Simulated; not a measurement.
# Electroresistance of Ru/BeO/Pt, part 6 of 6

Wanted: the change of resistance of Ru/BeO/Pt with the barrier's polarity. The lower electrode is Ru hcp(0001), the upper one Pt fcc(111); the barrier is BeO wurtzite(0001) (whole bilayers). In the first transport cell, after relaxation, the nearest pair of electrode and barrier is Ru–O at 2.14 Å, along the normal, at the lower face and Pt–Be at 2.40 Å, along the normal, at the upper one. All share a net of side 2.71 Å, which strains the lower electrode by -0.4 %, the upper one by -3.5 % and the barrier by +0.0 %, against typed lattice constants near PBE's. The first steps treat the bulk electrodes alone.

PBE DFT, plane waves, PAW files (the session's first sound run).

So far. Step 7 (Relaxing the interfaces, polarity Be face on the lower …): The largest force component on a free atom ends at 0.038 eV/Å. The work functions of the outer faces are 5.08 and 5.82 eV. Step 8 (T(E) of the junction, polarity Be face on the lower …): At the Fermi level the transmission is 2.1e-4, as a zone mean for one spin on this coarse mesh. At the Fermi level the layers of this cell's barrier hold from 2.0e-4 to 0.074 states an eV and atom.

## (9) Conductance, polarity Be face on the lower electrode, gap between the electrodes 11.98 Å (continued)

Level of this step: PBE DFT, plane waves, PAW files; ballistic transmission by layer matching between semi-infinite leads.

One spin. Open channels, zone mean against energy, zero at the Fermi level:

```csv
energy (eV),lower lead,upper lead
-0.260,1.43,1.75
-0.223,1.42,1.66
-0.185,1.48,1.65
-0.147,1.46,1.61
-0.110,1.43,1.47
-0.072,1.39,1.42
-0.035,1.35,1.30
0.003,1.34,1.19
0.040,1.31,1.11
0.077,1.31,1.05
0.115,1.40,1.03
0.152,1.37,1.02
0.190,1.35,0.986
0.228,1.33,0.991
0.265,1.32,0.944
```

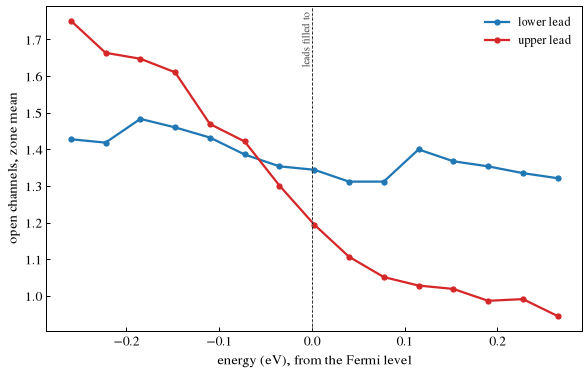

Open channels, zone mean, plotted against energy.

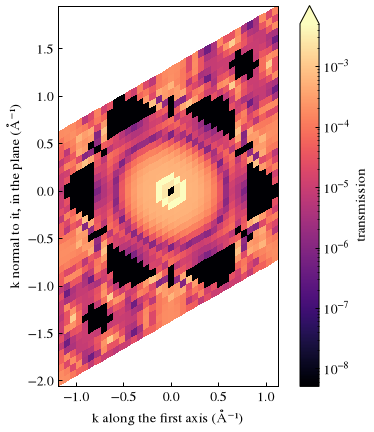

Transmission over k1 and k2. At 0.0025 eV from the Fermi level; zeros and values more than six decades under the largest are shown at that floor.

G = 2.4e11 S/m² (1/G = 4.08 Ω µm²), 5.1 times the step before of this kind. The largest error estimate is 68 %, from the leads' potential steps. In the worse lead the potential repeats within 49 meV, which the program flags as too much for a lead, so G carries that doubt.

## (10) Electroresistance

This step: Tunnel electroresistance (G_up - G_down) / G_down from the conductances of both polarities, PBE DFT, plane waves, PAW files.

No new run: the two polarities are divided.

Numbers from this step:

| Quantity | Value |
| --- | --- |
| conductance, first polarity (S/m²) | 4.82e10 |
| conductance, second polarity (S/m²) | 2.45e11 |
| electroresistance | -80 % |

The two conductances carry error estimates of up to 115 % and 68 %, and more for resonances between the energies solved, which the ratio inherits.

## (11) The same cell, other settings

This step: PBE DFT, plane waves, PAW files; ballistic transmission by layer matching between semi-infinite leads; changed: magnetization = null, crystal.atoms[0].spin = 2.0.

System of this step: Ru/BeO/Pt. The cell holds 27 atoms: 11 Ru, 4 O, 4 Be and 8 Pt. Cell: a = 2.710 Å, b = 2.710 Å, c = 63.911 Å, α = 90.0°, β = 90.0°, γ = 120.0°. Regions: left electrode, 11 atoms (11 Ru); barrier, 8 atoms (4 O and 4 Be); right electrode, 8 atoms (8 Pt). Vacuum lies along c.

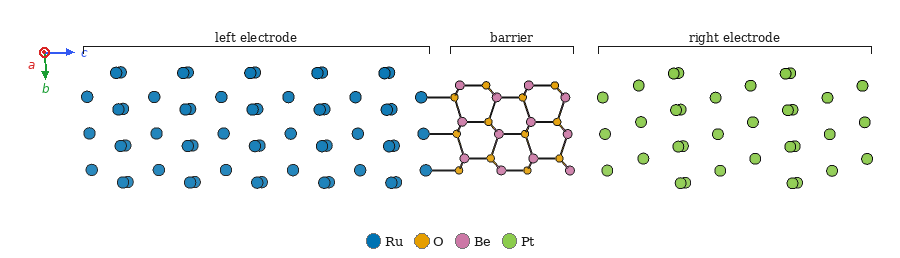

The cell of this step (ruthenium blue, oxygen orange, beryllium pink, platinum green). 1×3×1 cells are drawn. Some periodic images of atoms are drawn too.

The setting was drawn as a possible misstep, on purpose. Where the input is shown as a difference, that is against the step before, not the twin.

input.yaml

```yaml
crystal:
  lattice:
    - [2.71, 0.0, 0.0]
    - [-1.355, 2.3469288443, 0.0]
    - [0.0, 0.0, 63.911234409]
  atoms:
    - { symbol: Ru, position: [0.33333333, 0.66666667, 0.1095269097], spin: 2.0 }
    - { symbol: Ru, position: [0.0, 0.0, 0.1432179767] }
    - { symbol: Ru, position: [0.33333333, 0.66666667, 0.1769090436] }
    - { symbol: Ru, position: [0.0, 0.0, 0.2106001106] }
    - { symbol: Ru, position: [0.33333333, 0.66666667, 0.2442911775] }
    - { symbol: Ru, position: [0.0, 0.0, 0.2779822445] }
    - { symbol: Ru, position: [0.33333333, 0.66666667, 0.3116733114] }
    - { symbol: Ru, position: [0.0, 0.0, 0.3453643784] }
    - { symbol: Ru, position: [0.33333333, 0.66666667, 0.3790554453] }
    - { symbol: Ru, position: [0.0, 0.0, 0.4127465123] }
    - { symbol: Ru, position: [0.33333333, 0.66666667, 0.4449992502] }
    - { symbol: O, position: [0.33333333, 0.66666667, 0.478433323] }
    - { symbol: Be, position: [0.66666667, 0.33333333, 0.4861128808] }
    - { symbol: O, position: [0.66666667, 0.33333333, 0.5125243385] }
    - { symbol: Be, position: [0.33333333, 0.66666667, 0.5207498194] }
    - { symbol: O, position: [0.33333333, 0.66666667, 0.5470012432] }
    - { symbol: Be, position: [0.66666667, 0.33333333, 0.5552277285] }
    - { symbol: O, position: [0.66666667, 0.33333333, 0.5815345585] }
    - { symbol: Be, position: [0.33333333, 0.66666667, 0.5897578557] }
    - { symbol: Pt, position: [0.33333333, 0.66666667, 0.6273052352] }
    - { symbol: Pt, position: [0.66666667, 0.33333333, 0.6657839713] }
    - { symbol: Pt, position: [0.0, 0.0, 0.7032321578] }
    - { symbol: Pt, position: [0.33333333, 0.66666667, 0.7406803443] }
    - { symbol: Pt, position: [0.66666667, 0.33333333, 0.7781285308] }
    - { symbol: Pt, position: [0.0, 0.0, 0.8155767173] }
    - { symbol: Pt, position: [0.33333333, 0.66666667, 0.8530249038] }
    - { symbol: Pt, position: [0.66666667, 0.33333333, 0.8904730903] }
kpoints:
  mp_grid: { grid: [12, 12, 1] }
scf:
  occupations: { method: fermi_dirac, width: 0.1 }
  max_iter: 150
hamiltonian:
  xc: pbe
output:
  transmission:
    kmesh: [18, 18]
    e_range: [-3, 3]
    de: 0.1
    leads: [[4, 6], [23, 24]]
  dos: { projected: true, e_range: [-6, 5], de: 0.05 }
  write_potential: true
  write_density: true
  volumetric_format: npy
```

On the command line:

```console
> dft run input.yaml --threads 4 --pin off --max-ram 12288MiB --backend cpu --events-out ev --progress --plain --runs-dir out
```

Numbers of over 12 decimals in the logs are rounded to 6 here.

The program printed:

```text
Error: inconsistent input (magnetization.spin_polarized): false but per-atom `spin:`, `per_species`, `initial_magnetization`, `magnetic_field`, or `spin_locking` is set
```

Elapsed: 0.02 s, on 4 threads of Arm Neoverse V2, shared host; peak memory 0.029 GiB.

The input was rejected at the start.

The program's message: “Error: inconsistent input (magnetization.spin_polarized): false but per-atom `spin:`, `per_species`, `initial_magnetization`, `magnetic_field`, or `spin_locking` is set”

The change that led to it: crystal.atoms[0].spin = 2.0.

## (12) Outcome

```
conductance, O face on the lower electrode  : 4.8e10 S/m²
conductance, Be face on the lower electrode : 2.4e11 S/m²
```

In words: The two polarities differ in conductance by a factor of 5.1, the better conductor being «Be face on the lower electrode», a contrast that the error estimates leave in doubt. The polarity here is that of growth: the two cells are two junctions, and whether a field could switch one into the other isn't tested. The distance between the electrodes differs too: it is 11.65 against 11.98 Å. For band edges and narrow resonances between the energies solved the program's estimate reaches 186 %, so such features can't be ruled out. The program's largest other error estimate on these conductances is 115 %, from the leads' potential steps, in the run that gave 4.8e10 S/m², so that value may be off by a large factor, and what is derived from it shares the doubt. In 2 of these 2 runs a lead's potential steps by more than 25 meV, which the program flags as too much. No spin-orbit coupling, phonons, disorder or image charges enter; the interfaces are ordered, one cell wide and lattice-matched by strain. Semilocal gaps are too small, which can bring a band edge of the barrier nearer to the Fermi level than it is.

[Logs are printed without paths, hosts, clocks, repeated set-up lines and the standing remarks that a program may print on its own settings, such as how far it seeks lower states.]

[Hosts, paths, dates, database ids (printed as entryN), source tags and the programs' standing remarks are cut or masked in the printed files.]
